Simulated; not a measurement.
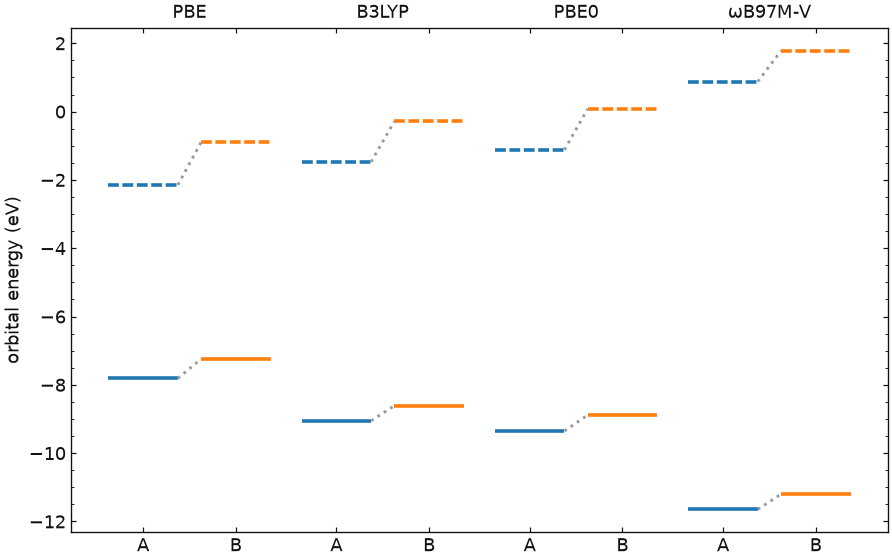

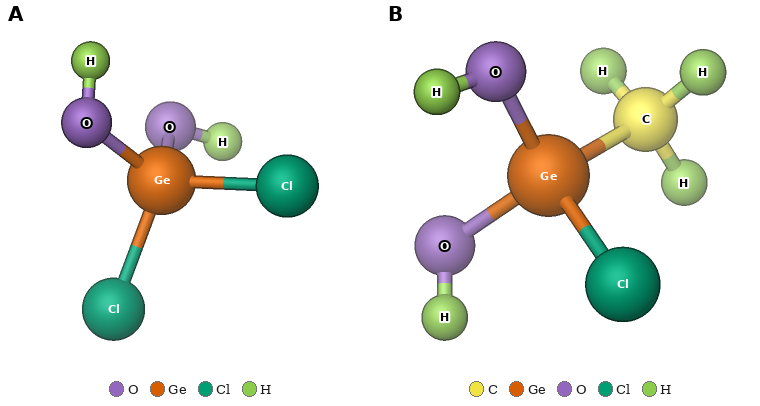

One change: A, GeH₂O₂Cl₂ (SMILES [OH][Ge]([OH])([Cl])[Cl]), becomes B, CH₅ClGeO₂ (SMILES [CH3][Ge]([OH])([OH])[Cl]). Cl on Ge is replaced by CH₃. HOMO (solid) and LUMO (dashed) computed in def2-TZVPP at PBE0-D4/def2-TZVP geometries, both minima by their frequencies, gas phase. Empty levels above zero depend strongly on the basis.

### What does the change do to HOMO and LUMO?

PBE: the HOMO rises by 0.57 eV, the LUMO rises by 1.24 eV, and the separation goes from 5.67 to 6.34 eV. B3LYP: the HOMO rises by 0.44 eV, the LUMO rises by 1.18 eV, and the separation goes from 7.58 to 8.32 eV. PBE0: the HOMO rises by 0.47 eV, the LUMO rises by 1.20 eV, and the separation goes from 8.23 to 8.97 eV. ωB97M-V: the HOMO rises by 0.44 eV, the LUMO rises by 0.90 eV, and the separation goes from 12.52 to 12.98 eV.

### Do the functionals agree on the effect?

They agree on the direction for both levels; the HOMO shift lies between 0.44 and 0.57 eV and the LUMO shift between 0.90 and 1.24 eV, while the separations themselves differ by up to 6.9 eV between functionals.
